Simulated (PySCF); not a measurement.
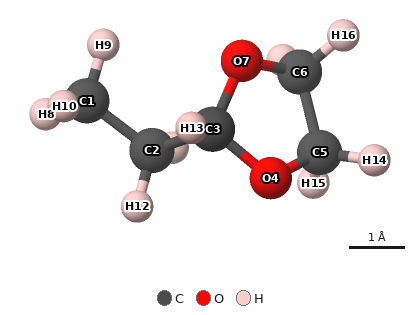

Figure 1. The structure as given in the input (ball-and-stick view, seen at a tilt; atoms are numbered from 1 in the order of the input).

**NMR shielding calculation, with input and output: C$_{5}$H$_{10}$O$_{2}$**

- system: C$_{5}$H$_{10}$O$_{2}$, SMILES CCC1OCCO1
- method: GIAO B97-2/pcSseg-1 NMR shielding, non-relativistic, IEF-PCM cyclohexane (PySCF 2.14.0)

The geometry comes from this level: GFN2-xTB. Figures and captions count atoms from 1; the log counts them from 0 in places.

### The input
```
{"job": {"xc": "B97-2", "basis": "pcSseg-1", "solvent": "cyclohexane", "kind": "nmr", "pop": true}, "charge": 0, "multiplicity": 1}
C      2.323994     0.205337     0.157283
C      1.038665    -0.595147     0.312428
C      0.088440    -0.346957    -0.869296
O     -1.056428    -1.162431    -0.811106
C     -2.034503    -0.449135    -0.083988
C     -1.566740     1.021397    -0.150919
O     -0.379822     0.977909    -0.913843
H      2.961947     0.071302     1.027245
H      2.092107     1.262090     0.049554
H      2.868396    -0.117465    -0.727025
H      0.532836    -0.313722     1.237994
H      1.249829    -1.664850     0.349084
H      0.606908    -0.554267    -1.814055
H     -2.998062    -0.611425    -0.570828
H     -2.086953    -0.808004     0.951362
H     -2.274792     1.670147    -0.670144
H     -1.372820     1.427252     0.849885
```

The first line tells a small driver script what to run in PySCF; the rest is the geometry in Å.

Launched with:
```bash
OMP_NUM_THREADS=1 python <driver script> task.json out
```

### The program's output
```
coarse grid: 13808 points
cycle   1  E = -346.6487256819  dE =  9.095e-01  |g| = 7.745e-01  |ddm| = 3.511e+00
cycle   2  E = -346.5540848681  dE =  9.464e-02  |g| = 1.070e+00  |ddm| = 1.310e+00
cycle   3  E = -346.7580463535  dE = -2.040e-01  |g| = 8.519e-02  |ddm| = 8.298e-01
cycle   4  E = -346.7592971839  dE = -1.251e-03  |g| = 3.365e-02  |ddm| = 7.598e-02
cycle   5  E = -346.7595614622  dE = -2.643e-04  |g| = 5.766e-03  |ddm| = 2.934e-02
cycle   6  E = -346.7595684494  dE = -6.987e-06  |g| = 1.137e-03  |ddm| = 4.729e-03
final grid: 132176 points
cycle   7  E = -346.8213418687  dE = -7.089e-05  |g| = 8.096e-03  |ddm| = 2.966e-02
cycle   8  E = -346.8213284633  dE =  1.341e-05  |g| = 1.197e-02  |ddm| = 1.296e-02
cycle   9  E = -346.8213526523  dE = -2.419e-05  |g| = 3.749e-04  |ddm| = 7.985e-03
cycle  10  E = -346.8213526697  dE = -1.742e-08  |g| = 2.420e-04  |ddm| = 4.612e-04
cycle  11  E = -346.8213526815  dE = -1.186e-08  |g| = 5.195e-05  |ddm| = 2.240e-04
cycle  12  E = -346.8213526820  dE = -4.338e-10  |g| = 1.871e-05  |ddm| = 4.508e-05
```

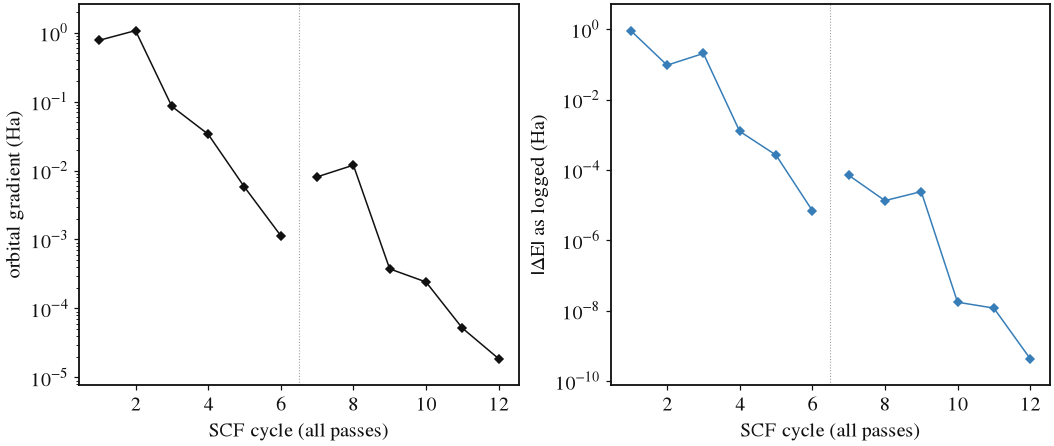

Figure 2. Convergence of the self-consistent field: orbital gradient and size of the energy change against the SCF cycle. The dotted line marks the change from a coarse to the final integration grid. The first 6 cycles use a coarse grid, the final grid takes over at cycle 7, and the field converges after 12 cycles in all.

```
converged SCF energy = -346.8213526820

GIAO shielding tensors (ppm)
atom      isotropic    diamagn.    paramagn.     s11        s22        s33       span
  0 C      174.331     247.149     -72.819    166.853    169.754    186.385     19.531
  1 C      157.977     249.759     -91.782    136.954    166.147    170.831     33.877
  2 C       73.944     247.040    -173.096     43.087     82.793     95.953     52.866
  3 O      250.399     399.244    -148.846    153.505    259.643    338.048    184.543
  4 C      120.047     247.223    -127.176     83.451    107.744    168.948     85.497
  5 C      120.622     246.679    -126.057     83.052    108.858    169.957     86.905
  6 O      262.711     399.132    -136.421    173.202    279.153    335.779    162.577
  7 H       30.782      28.436       2.346     26.256     27.962     38.130     11.874
  8 H       30.764      30.581       0.184     25.627     30.685     35.982     10.355
  9 H       30.965      29.427       1.538     26.860     28.645     37.389     10.529
 10 H       30.278      33.015      -2.737     25.434     31.991     33.410      7.977
 11 H       30.639      31.644      -1.004     25.294     30.436     36.188     10.895
 12 H       26.359      31.401      -5.041     23.493     25.340     30.246      6.753
 13 H       27.626      28.317      -0.691     23.424     25.380     34.075     10.651
 14 H       27.710      30.370      -2.661     24.314     25.287     33.528      9.214
 15 H       27.613      28.612      -1.000     23.333     25.404     34.100     10.767
 16 H       27.721      30.769      -3.048     24.021     25.612     33.528      9.507
```

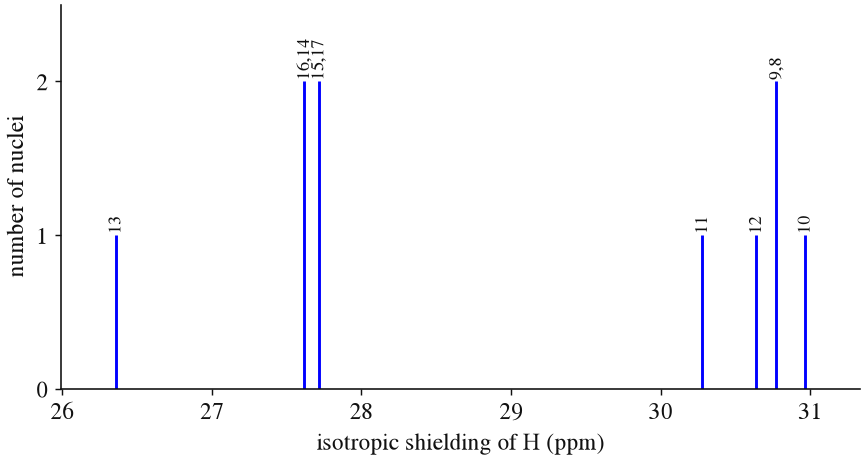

Figure 3. Isotropic shieldings of the hydrogen nuclei in this fixed geometry, labelled by atom number; shielding grows to the right, so chemical shift grows to the left. The least shielded is H13 (26.4 ppm), the most shielded H10 (31.0 ppm).

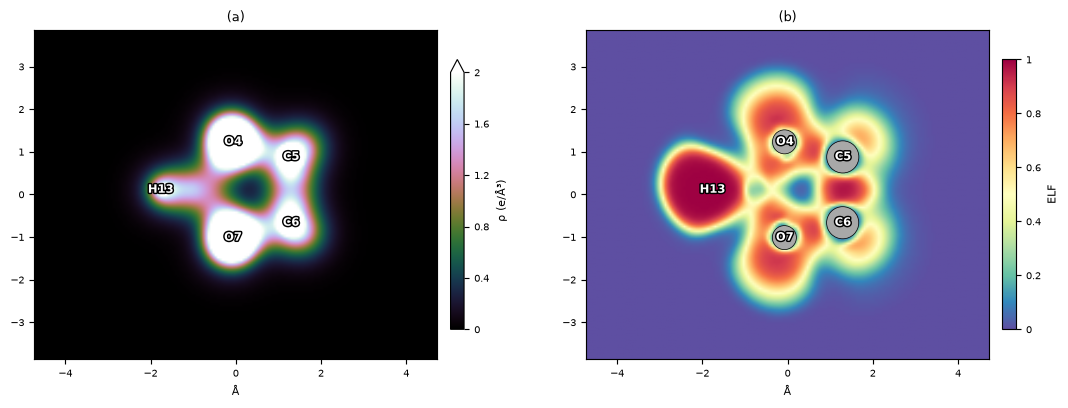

Figure 4. (a) total electron density; (b) ELF on the plane of atoms O4, C5 and C6. Grey discs, where drawn, cover atomic cores. C–O (1.41 Å): ρ at the midpoint is about 2.1 e/Å³, with its minimum of 1.8 e/Å³ about 0.5 Å from C; the ELF peaks at about 0.90 between the atoms, which marks a shared but strongly polarised pair. C–C (1.54 Å): ρ at the midpoint is about 1.7 e/Å³; the ELF peaks at about 0.95 between the atoms (a covalent bond).

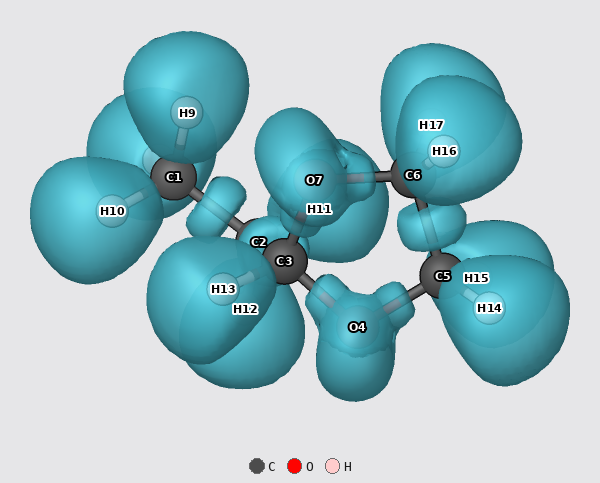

Figure 5. Isosurface of the ELF at 0.75 (cyan), seen at a tilt. Core shells and regions of very low density are left out. Values along some short contacts: C–C (1.52 Å): the ELF peaks at about 0.95 between the atoms, which marks localised, shared-pair bonding.

### Results in brief

- outcome: converged
- total energy: −346.821353 hartree
- HOMO: −7.08 eV
- LUMO: 1.45 eV
- dipole moment: 1.73 D
- isotropic shielding, C: 73.9 to 174.3 ppm
- isotropic shielding, O: 250.4 to 262.7 ppm
- isotropic shielding, H: 26.4 to 31.0 ppm
- hardware: 1 CPU thread, shared host
- wall time: 26 s
- peak memory: 0.96 GiB

Hardware: one thread of Arm Neoverse V1. The machine was shared with other jobs.
